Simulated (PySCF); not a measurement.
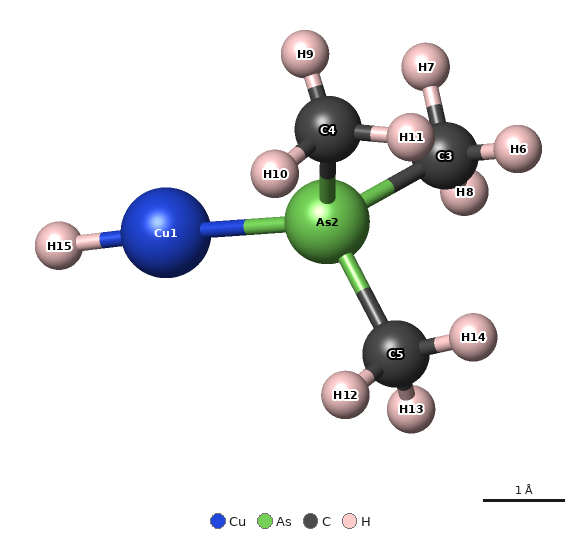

This is the input geometry for a relaxation of C$_{3}$H$_{10}$AsCu. Style: ball-and-stick. Shown at a tilt.

The start comes from GFN2-xTB. Its atoms were then displaced at random by about 0.03 Å.

Level of theory: PBE0-D3(BJ)/def2-SVP geometry optimisation, gas phase in PySCF.

```xyz
15

Cu    0.0690   -0.0795   -2.7563
As   -0.0185   -0.0218   -0.4234
C     1.2805   -1.1037    0.4775
C     0.3754    1.7167    0.4696
C    -1.6314   -0.6358    0.4656
H     1.2219   -0.9936    1.5786
H     2.3705   -0.7768    0.2149
H     1.2739   -2.1271    0.2013
H     1.2338    2.1445    0.2423
H    -0.5139    2.4041    0.2130
H     0.2284    1.5797    1.5907
H    -2.4537    0.0023    0.2124
H    -1.9209   -1.6195    0.1933
H    -1.5526   -0.5421    1.6009
H     0.0048   -0.0235   -4.2364
```

> Where does the relaxation end?

The energy falls by 0.709 eV in 5 geometry steps. The largest move after the best rigid fit is that of C4, 0.10 Å. By element the largest moves are C 0.10 Å, Cu 0.09 Å, H 0.08 Å, As 0.04 Å. Among the contacts that change: C4–H9 0.986 → 1.099 Å, C3–H7 1.168 → 1.099 Å, C4–H10 1.153 → 1.099 Å, As2–C4 1.994 → 1.944 Å. Bond angles that change, for instance: H10–C4–H11 101.0° → 109.6°, As2–C4–H9 116.6° → 109.1°, H7–C3–H8 102.6° → 108.4°.

Final geometry:

```xyz
15

Cu    0.0199   -0.0211   -2.7108
As   -0.0033   -0.0085   -0.3901
C     1.3295   -1.1021    0.5092
C     0.2779    1.7030    0.4879
C    -1.6287   -0.6094    0.4917
H     1.2201   -1.0348    1.6013
H     2.3328   -0.7605    0.2180
H     1.2139   -2.1477    0.1915
H     1.2448    2.1167    0.1695
H    -0.5139    2.4015    0.1829
H     0.2693    1.5904    1.5818
H    -2.4648    0.0337    0.1832
H    -1.8509   -1.6397    0.1809
H    -1.5185   -0.5703    1.5852
H     0.0390   -0.0272   -4.2381
```

After the run, drawn alike:

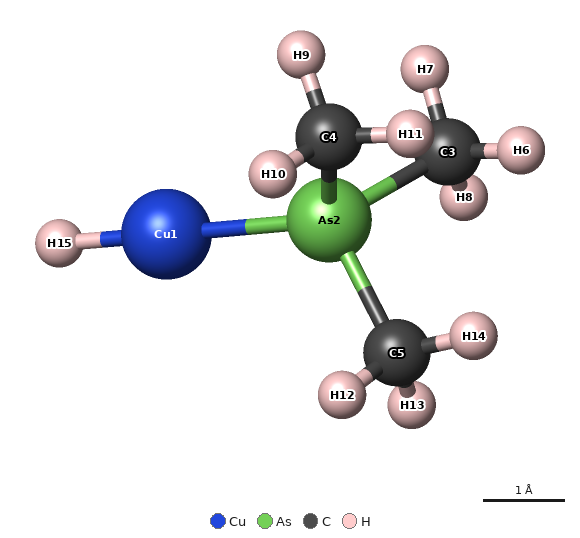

Timing: a run of the PBE0-D3(BJ)/def2-SVP geometry optimisation behind this (15 atoms in its input) took 82 s of wall time on one thread of Arm Neoverse V1, with a peak memory of 0.61 GiB. The host was shared with other jobs.
